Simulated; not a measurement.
# How the conductance of Cu/hBN/Ni changes with thickness

Wanted: T(E), the conductance and its decay constant for Cu/hBN/Ni. The lower electrode is Cu fcc(111), the upper one Ni fcc(111); the barrier is hBN sheets (three sheets in the relaxed core). In the first transport cell, after relaxation, the nearest pair of electrode and barrier is Cu–N at 2.88 Å, along the normal, too long for a bond, at the lower face and Ni–N at 2.07 Å, along the normal, at the upper one. A gap without bonds adds to the barrier. All share a net of side 2.567 Å, which strains the lower electrode by +0.0 %, the upper one by +3.1 % and the barrier by +2.3 %, against typed lattice constants near PBE's. The first steps treat the bulk electrodes alone.

Main program and level: unnamed code; PBE+D3(BJ) DFT, plane waves, PAW files, in the first sound run; inputs show where later runs differ.

## 1. Set-up

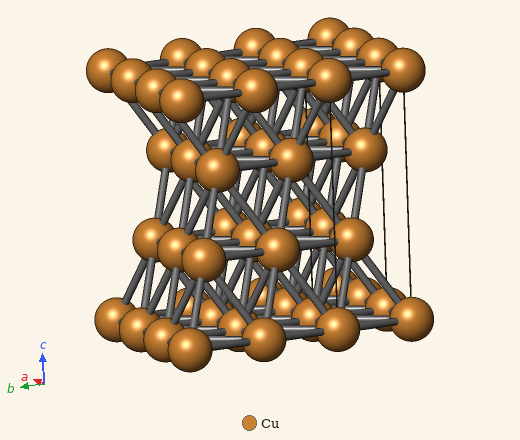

The starting structure, seen from a free direction (copper orange). 3×3×1 cells are drawn. Some periodic images of atoms are drawn too.

## 2. Layer spacing of the electrode, electrode Cu fcc(111), spin none

The electrode is held to the junction's net and relaxed along the normal; its spacing is used for the ideal lead layers.

The input, input.yaml:

```yaml
crystal:
  lattice:
    - [2.567, 0.0, 0.0]
    - [-1.2835, 2.2230872115, 0.0]
    - [0.0, 0.0, 6.2869974147]
  atoms:
    - { symbol: Cu, position: [0.0, 0.0, 0.0] }
    - { symbol: Cu, position: [0.3333333333, 0.6666666667, 0.3333333333] }
    - { symbol: Cu, position: [0.6666666667, 0.3333333333, 0.6666666667] }
kpoints:
  mp_grid: { grid: [18, 18, 5] }
scf:
  occupations: { method: fermi_dirac, width: 0.1 }
  max_iter: 150
hamiltonian:
  xc: pbe
  dispersion: d3bj
relax:
  f_tol: 0.01
  max_steps: 40
  cell: { fix: [a, b, angles] }
```

The run is started by

```bash
> dft run input.yaml --threads 4 --pin off --max-ram 12288MiB --backend cpu --events-out ev --progress --plain --runs-dir out
```

Numbers of over 12 decimals in the logs are rounded to 6 here.

Output:

```text
Engine: dft, aarch64-unknown-linux-gnu
Pseudopotentials: kind: paw
Pseudopotential: Cu, paw, valence charge 19, recommended cutoff 420 eV (normal), Cu.paw
Functional definition: PBE
  parameter kappa = 0.804
  parameter beta = 0.066725
  exchange = pbe_x(kappa = kappa, mu = beta*pi^2/3)
  correlation = pbe_c(beta = beta)
Crystal: 3 atoms, lattice volume = 35.878 Å³
Basis set: ecut = 420 eV, 723 PW (Γ), exchange–correlation on 36×36×90 points (8 copies of the dense FFT grid, shifted against one another)
Bands: 35, of which v1, the nominal top of the filled ones, is band 29 counted from 1 (28 counted from 0)
Symmetry: 36 space group operations
Space group: R-3m (ITA 166), of the structure as read, at distance tolerance 3.3e-5 Å
k-points: 165 of 1620
Non-local potential: Cu, projectors of the file, l = 0: 3, l = 1: 2, l = 2: 3, l = 3: 1
PAW form: soft (Blöchl's): semilocal exchange-correlation on the pseudo side does not see the compensation charge
PAW one-centre angular grid: Cu, 590 points (default); XC on 64 Gauss nodes
Initial density: superposition of atomic densities (neutral atoms: chi_scale 0, normalization atom), corrected by the library's trained network
Initial wavefunctions: pseudopotential atomic-orbital guess
Functional: x = pbe(κ = 0.804, μ = 0.219515), c = pbe(β = 0.066725)
SCF iter   1: F=—  HF=-19877.264535 eV  |F-HF|=—  |Δ(HF+E_count)|=         —  Δρ=7.40e-4  dr2=5.03e-5  ethr=1.77e-3  ⟨swp⟩=5.1  Hψ=18777  notcnv=0  defer=60
preconditioner: auto → Kerker (q_TF=auto, 2.947 Å⁻¹)  [metal: Δε(μ)=0.026 eV  Ē_g=11.183 eV  σ=0.100 eV  W_gap=0.06  n_scr=10 (ndim 8)  ℏωp=35.6 eV  f_vac=0.000  D(μ)=0.91/eV (n_scr^D=4)]
SCF iter   2: F=—  HF=-19877.264941 eV  |F-HF|=—  |Δ(HF+E_count)|=   4.05e-4  Δρ=4.70e-4  dr2=2.92e-5  ethr=8.82e-8  ⟨swp⟩=3.1  Hψ=15104  notcnv=0  defer=62
SCF iter   3: F=—  HF=-19877.264988 eV  |F-HF|=—  |Δ(HF+E_count)|=   4.76e-5  Δρ=1.78e-4  dr2=3.69e-6  ethr=5.11e-8  ⟨swp⟩=2.0  Hψ=8313  notcnv=0  defer=62
SCF iter   4: F=—  HF=-19877.264990 eV  |F-HF|=—  |Δ(HF+E_count)|=   1.35e-6  Δρ=4.95e-5  dr2=5.03e-7  ethr=6.47e-9  ⟨swp⟩=2.1  Hψ=8509  notcnv=0  defer=62
iter 5 did not close the SCF: its close was put off for the readings that it lacked (scf_convergence_deferred on its scf_iter line)
SCF iter   5: F=-19877.264990 eV  HF=-19877.264990 eV  |F-HF|=8.11e-10  |Δ(HF+E_count)|=   2.88e-7  Δρ=1.40e-5  dr2=4.79e-8  ethr=8.83e-10  ⟨swp⟩=2.0  Hψ=8146  notcnv=0  defer=62
SCF iter   6: F=-19877.264990 eV  HF=-19877.264990 eV  |F-HF|=1.27e-10  |Δ(HF+E_count)|=   1.95e-8  Δρ=3.15e-6  dr2=2.46e-9  ethr=8.40e-11  ⟨swp⟩=2.3  Hψ=17912  notcnv=0
SCF 1 converged in 6 iterations: F = -19877.264990 eV  dr2 = 2.46e-9
  greatest PAW one-centre occupation: 1.000 electrons in one spin orbital (limit 2), on the Cu atom at site 2 (counted from 0), in its partial waves of l = 0
relax step   1: F+E_penalty+E_count = -19877.26499011 eV  Δ(F+E_penalty+E_count) = +0.000e0 eV  max|allowed force component| = 6.879e-27 eV/Å  Δτ_max = 0.0000 Å  P = -8.027 GPa  Ω = 35.878 Å³  fix = [a, b, alpha, beta, gamma]  reactions: a -7.967, b -7.967 GPa  (6 SCF iters, dr2 threshold 1.00e-7 eV, accepted)
Crystal: 3 atoms, lattice volume = 35.374 Å³
Basis set: ecut = 420 eV, 711 PW (Γ), exchange–correlation on 36×36×90 points (8 copies of the dense FFT grid, shifted against one another)
Initial density: handed on by an earlier stage of this run
Initial wavefunctions: those handed on with the density
iter 1 solved again at ethr=1.12e-5 eV; its pass at ethr=3.10e-3 eV (dr2=6.39e-3 eV) is discarded
SCF iter   1: F=—  HF=-19877.287151 eV  |F-HF|=—  |Δ(HF+E_count)|=         —  Δρ=5.39e-3  dr2=6.45e-3  ethr=1.12e-5  ⟨swp⟩=1.1  Hψ=24571  notcnv=0
preconditioner: auto → Kerker (q_TF=auto, 2.954 Å⁻¹)  [metal: Δε(μ)=0.025 eV  Ē_g=11.261 eV  σ=0.100 eV  W_gap=0.06  n_scr=10 (ndim 8)  ℏωp=35.9 eV  f_vac=0.000  D(μ)=0.89/eV (n_scr^D=4)]
SCF iter   2: F=—  HF=-19877.285960 eV  |F-HF|=—  |Δ(HF+E_count)|=   1.19e-3  Δρ=1.28e-3  dr2=4.66e-4  ethr=1.12e-5  ⟨swp⟩=2.2  Hψ=7712  notcnv=0
SCF iter   3: F=—  HF=-19877.285763 eV  |F-HF|=—  |Δ(HF+E_count)|=   1.97e-4  Δρ=8.27e-4  dr2=2.03e-4  ethr=8.17e-7  ⟨swp⟩=2.3  Hψ=8232  notcnv=0
SCF iter   4: F=—  HF=-19877.285744 eV  |F-HF|=—  |Δ(HF+E_count)|=   1.91e-5  Δρ=1.87e-4  dr2=5.55e-6  ethr=3.57e-7  ⟨swp⟩=2.1  Hψ=7474  notcnv=0
iter 5 did not close the SCF: its close was put off for the readings that it lacked (scf_convergence_deferred on its scf_iter line)
SCF iter   5: F=-19877.285754 eV  HF=-19877.285754 eV  |F-HF|=7.98e-8  |Δ(HF+E_count)|=   1.06e-5  Δρ=3.61e-5  dr2=2.81e-7  ethr=9.73e-9  ⟨swp⟩=2.0  Hψ=10499  notcnv=0
SCF iter   6: F=-19877.285754 eV  HF=-19877.285754 eV  |F-HF|=8.37e-11  |Δ(HF+E_count)|=   9.84e-8  Δρ=1.05e-5  dr2=3.20e-8  ethr=4.93e-10  ⟨swp⟩=2.6  Hψ=17437  notcnv=0
SCF 2 converged in 6 iterations: F = -19877.285754 eV  dr2 = 3.20e-8
relax step   2: F+E_penalty+E_count = -19877.28575421 eV  Δ(F+E_penalty+E_count) = -2.076e-2 eV  max|allowed force component| = 7.309e-27 eV/Å  Δτ_max = 0.0000 Å  P = -6.182 GPa  Ω = 35.374 Å³  energy of the carried Pulay correction = +3.842e-4 eV  fix = [a, b, alpha, beta, gamma]  reactions: a -6.895, b -6.895 GPa  (6 SCF iters, dr2 threshold 3.00e-7 eV, accepted)
Crystal: 3 atoms, lattice volume = 34.667 Å³
Basis set: ecut = 420 eV, 687 PW (Γ), exchange–correlation on 36×36×90 points (8 copies of the dense FFT grid, shifted against one another)
iter 1 solved again at ethr=2.15e-5 eV; its pass at ethr=3.10e-3 eV (dr2=1.22e-2 eV) is discarded
SCF iter   1: F=—  HF=-19877.298314 eV  |F-HF|=—  |Δ(HF+E_count)|=         —  Δρ=7.60e-3  dr2=1.25e-2  ethr=2.15e-5  ⟨swp⟩=1.8  Hψ=26631  notcnv=0
preconditioner: auto → Kerker (q_TF=auto, 2.964 Å⁻¹)  [metal: Δε(μ)=0.038 eV  Ē_g=11.405 eV  σ=0.100 eV  W_gap=0.09  n_scr=10 (ndim 8)  ℏωp=36.2 eV  f_vac=0.000  D(μ)=0.83/eV (n_scr^D=4)]
SCF iter   2: F=—  HF=-19877.295964 eV  |F-HF|=—  |Δ(HF+E_count)|=   2.35e-3  Δρ=1.77e-3  dr2=8.70e-4  ethr=2.15e-5  ⟨swp⟩=2.1  Hψ=7848  notcnv=0
SCF iter   3: F=—  HF=-19877.295571 eV  |F-HF|=—  |Δ(HF+E_count)|=   3.93e-4  Δρ=1.20e-3  dr2=4.14e-4  ethr=1.53e-6  ⟨swp⟩=2.3  Hψ=8619  notcnv=0
SCF iter   4: F=—  HF=-19877.295507 eV  |F-HF|=—  |Δ(HF+E_count)|=   6.37e-5  Δρ=2.57e-4  dr2=1.02e-5  ethr=7.26e-7  ⟨swp⟩=2.0  Hψ=7537  notcnv=0
SCF iter   5: F=—  HF=-19877.295538 eV  |F-HF|=—  |Δ(HF+E_count)|=   3.02e-5  Δρ=5.04e-5  dr2=4.49e-7  ethr=1.78e-8  ⟨swp⟩=2.0  Hψ=10499  notcnv=0
SCF iter   6: F=-19877.295538 eV  HF=-19877.295538 eV  |F-HF|=2.58e-9  |Δ(HF+E_count)|=   2.12e-7  Δρ=1.50e-5  dr2=6.33e-8  ethr=5.26e-10  ⟨swp⟩=3.9  Hψ=17752  notcnv=0
SCF 3 converged in 6 iterations: F = -19877.295538 eV  dr2 = 6.33e-8
relax step   3: F+E_penalty+E_count = -19877.29553791 eV  Δ(F+E_penalty+E_count) = -9.784e-3 eV  max|allowed force component| = 5.007e-27 eV/Å  Δτ_max = 0.0000 Å  P = -3.173 GPa  Ω = 34.667 Å³  energy of the carried Pulay correction = +9.327e-4 eV  fix = [a, b, alpha, beta, gamma]  reactions: a -5.118, b -5.118 GPa  (6 SCF iters, dr2 threshold 3.00e-7 eV, accepted)
[...]
relax step   4: F+E_penalty+E_count = -19877.29565751 eV  Δ(F+E_penalty+E_count) = -1.196e-4 eV  max|allowed force component| = 2.128e-27 eV/Å  Δτ_max = 0.0000 Å  P = -3.598 GPa  Ω = 34.760 Å³  energy of the carried Pulay correction = +8.601e-4 eV  fix = [a, b, alpha, beta, gamma]  reactions: a -5.371, b -5.371 GPa  (6 SCF iters, dr2 threshold 3.00e-7 eV, accepted)
[...]
relax step   5: F+E_penalty+E_count = -19877.29566341 eV  Δ(F+E_penalty+E_count) = -5.894e-6 eV  max|allowed force component| = 4.075e-28 eV/Å  Δτ_max = 0.0000 Å  P = -3.570 GPa  Ω = 34.754 Å³  energy of the carried Pulay correction = +8.649e-4 eV  fix = [a, b, alpha, beta, gamma]  reactions: a -5.354, b -5.354 GPa  (6 SCF iters, dr2 threshold 6.70e-9 eV, accepted)
[...]
relax step   6: F+E_penalty+E_count = -19877.29455263 eV  Δ(F+E_penalty+E_count) = +1.111e-3 eV  max|allowed force component| = 9.910e-29 eV/Å  Δτ_max = 0.0000 Å  P = -3.532 GPa  Ω = 34.754 Å³  fix = [a, b, alpha, beta, gamma]  reactions: a -5.330, b -5.330 GPa  stress off target by 6.26e-2 GPa on what of the cell is left free  SCF on the basis re-selected at this cell (its energy is not comparable with the rows above)  (6 SCF iters)
[...]
relax step   7: F+E_penalty+E_count = -19877.29454741 eV  Δ(F+E_penalty+E_count) = +5.224e-6 eV  max|allowed force component| = 2.360e-28 eV/Å  Δτ_max = 0.0000 Å  P = -3.567 GPa  Ω = 34.761 Å³  energy of the carried Pulay correction = -6.715e-6 eV  fix = [a, b, alpha, beta, gamma]  reactions: a -5.350, b -5.350 GPa  (6 SCF iters, dr2 threshold 9.80e-9 eV, accepted)
iter 1 solved again at ethr=8.55e-10 eV; its pass at ethr=3.10e-3 eV (dr2=4.87e-7 eV) is discarded
SCF iter   1: F=—  HF=-19877.294549 eV  |F-HF|=—  |Δ(HF+E_count)|=         —  Δρ=1.05e-6  dr2=8.53e-11  ethr=8.55e-10  ⟨swp⟩=4.2  Hψ=39353  notcnv=0
SCF iter   2: F=—  HF=-19877.294557 eV  |F-HF|=—  |Δ(HF+E_count)|=   7.81e-6  Δρ=7.95e-7  dr2=9.11e-11  ethr=1.00e-12  ⟨swp⟩=2.1  Hψ=10628  notcnv=0
iter 3 did not close the SCF: its close was put off for the readings that it lacked (scf_convergence_deferred on its scf_iter line)
SCF iter   3: F=-19877.294557 eV  HF=-19877.294557 eV  |F-HF|=3.64e-12  |Δ(HF+E_count)|=  3.64e-12  Δρ=1.42e-7  dr2=4.06e-12  ethr=1.00e-12  ⟨swp⟩=1.0  Hψ=5775  notcnv=0
iter 4 did not close the SCF: its close was put off for the readings that it lacked (scf_convergence_deferred on its scf_iter line)
SCF iter   4: F=-19877.294557 eV  HF=-19877.294557 eV  |F-HF|=3.64e-12  |Δ(HF+E_count)|=  3.64e-12  Δρ=3.62e-8  dr2=2.37e-13  ethr=1.00e-12  ⟨swp⟩=1.0  Hψ=5775  notcnv=0
iter 5 did not close the SCF: its close was put off for the readings that it lacked (scf_convergence_deferred on its scf_iter line)
SCF iter   5: F=-19877.294557 eV  HF=-19877.294557 eV  |F-HF|=3.64e-12  |Δ(HF+E_count)|=    0.00e0  Δρ=2.53e-8  dr2=7.66e-14  ethr=1.00e-12  ⟨swp⟩=1.0  Hψ=5775  notcnv=0
iter 6 did not close the SCF: its close was put off for the readings that it lacked (scf_convergence_deferred on its scf_iter line)
SCF iter   6: F=-19877.294557 eV  HF=-19877.294557 eV  |F-HF|=0.00e0  |Δ(HF+E_count)|=    0.00e0  Δρ=1.16e-8  dr2=2.78e-14  ethr=1.00e-12  ⟨swp⟩=1.0  Hψ=5778  notcnv=0
SCF iter   7: F=-19877.294557 eV  HF=-19877.294557 eV  |F-HF|=0.00e0  |Δ(HF+E_count)|=    0.00e0  Δρ=5.50e-9  dr2=6.88e-15  ethr=1.00e-12  ⟨swp⟩=2.2  Hψ=17256  notcnv=0
SCF 8 converged in 7 iterations: F = -19877.294557 eV  dr2 = 6.88e-15
relax step   8: F+E_penalty+E_count = -19877.29455718 eV  Δ(F+E_penalty+E_count) = -9.776e-6 eV  max|allowed force component| = 1.116e-28 eV/Å  Δτ_max = 0.0000 Å  P = -3.567 GPa  Ω = 34.761 Å³  fix = [a, b, alpha, beta, gamma]  reactions: a -5.351, b -5.351 GPa  stress off target by 9.08e-4 GPa on what of the cell is left free  SCF on the basis re-selected at this cell (its energy is not comparable with the rows above)  (7 SCF iters)
basis re-selected at this cell: Δ(F+E_penalty+E_count) = -9.776e-6 eV, ΔP = -0.001 GPa vs the last step (what re-selecting the basis moved, of the pressure what is left beyond the Pulay correction that the steps carried, after the strain that the cell walked since its last selection, with what the two solves' SCF thresholds leave and, on support functions, any second-order correction that the steps lacked; it is no m [...]
SCF converged after 7 iterations
Free energy (F): -19877.294557 eV
Harris-Foulkes:  -19877.294557 eV  (|F-HF|=0.00e0)
Internal energy: -19877.266490 eV  (E = F + TS)
E sigma→0 (E₀):  -19877.280523 eV
Entropy (-TS):   -0.028067 eV (-9.356 meV/atom)
Fermi energy:    17.217276 eV
--- Per-component energies (eV) ---
  E_band       = -1057.455735
  E_kinetic    = 900.654775
  E_local      = -12047.706752  (includes V_loc(G=0)·N_el)
  E_nonlocal   = 1168.514866
  E_hartree    = 5311.092755
  E_xc         = -269.320613
  E_vxc        = -347.602525  (∫ρ·V_xc dr)
  E_paw        = -4987.568693  (= ΣΔE_a)
  E_vpaw       = -1353.502388  (= ΣTr[D̂ρ^β])
  E_aug_tail   = 0.000791  (compensation charges beyond the density's cutoff)
  E_ewald      = -9951.149118
  E_disp       = -1.784500  (pairwise vdW)
  E_smearing   = -0.028067  (= −TS)
  E_closure    = 0.000000  (closes the sum)
  Σ components = -19877.294557   (vs F -19877.294557, Δ=0.00e0)
--- Forces (eV/Å), atoms counted from 1 ---
  atom   1  Cu     0.00000000    -0.00000000     0.00000000
  atom   2  Cu    -0.00000000     0.00000000     0.00000000
  atom   3  Cu     0.00000000    -0.00000000    -0.00000000
  max |Σ_I F_I| component: 2.37e-28 eV/Å
--- Stress (GPa, compression-positive) ---
       -5.350536       0.000000      -0.000000
       -0.000000      -5.350536       0.000000
       -0.000000       0.000000      -0.000908
  P = ⅓ Tr σ = -3.5673 GPa (-35.673 kbar)
--- Relaxed structure (6 steps of the walk, 6 accepted, 2 SCFs on fresh bases) ---
  F+E_penalty+E_count = -19877.29455718 eV   max|allowed force component| = 1.116e-28 eV/Å   (the final SCF, on the basis selected at the relaxed cell)
  cell:  # Å, volume = 34.7614 Å³
    - [2.567000, 0, 0]
    - [-1.283500, 2.223087, 0]
    - [0, 0, 6.091370]
  atoms:
    - { symbol: Cu, position: [0, 0, 0] }
    - { symbol: Cu, position: [0.333333, 0.666667, 0.333333] }
    - { symbol: Cu, position: [0.666667, 0.333333, 0.666667] }
```

Run time: 15 s. Hardware: 4 threads of Arm Neoverse V2, shared host; peak memory 0.46 GiB.

Step by step:

```tsv
step	energy less that of the first step (eV)	largest force component (eV/Å)	pressure (GPa)	volume (Å³)
1	0.0000	0.0000	-8.03	35.88
2	-0.0208	0.0000	-6.18	35.37
3	-0.0305	0.0000	-3.17	34.67
4	-0.0307	0.0000	-3.60	34.76
5	-0.0307	0.0000	-3.57	34.75
6*	-0.0296	0.0000	-3.53	34.75
7	-0.0296	0.0000	-3.57	34.76
8*	-0.0296	0.0000	-3.57	34.76
```

Relaxation steps marked * repeat the geometry before them on a plane-wave basis chosen anew for their cell, so energy and pressure can jump there.

Forces are held to the 36 operations that the run works with; a distortion that breaks them can't arise in this run.

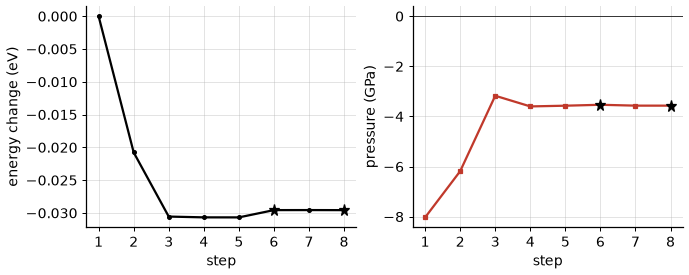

Energy and pressure along the relaxation. Stars mark steps on a basis chosen anew.

```tsv
cell as run	before	after	change
a (Å)	2.567	2.567	-0.0 %
b (Å)	2.567	2.567	-0.0 %
c (Å)	6.287	6.091	-3.1 %
volume (Å³/atom)	11.96	11.59	-3.1 %
```

The relaxed structure:

```xyz
3
Lattice="2.5670 0.0000 0.0000 -1.2835 2.2231 0.0000 0.0000 0.0000 6.0914" Properties=species:S:1:pos:R:3 pbc="T T T"
Cu    0.0000    0.0000    0.0000
Cu    0.0000    1.4821    2.0305
Cu    1.2835    0.7410    4.0609
```

Numbers from this step:

```yaml
free_energy: -19877.2946 eV
fermi_energy: 17.22 eV
pressure: -3.567 GPa
```

(Continued in part 2 of 7.)

[Logs are printed without paths, hosts, clocks, repeated set-up lines and the standing remarks that a program may print on its own settings, such as how far it seeks lower states.]

[Hosts, paths, dates, database ids (printed as entryN), source tags and the programs' standing remarks are cut or masked in the printed files.]
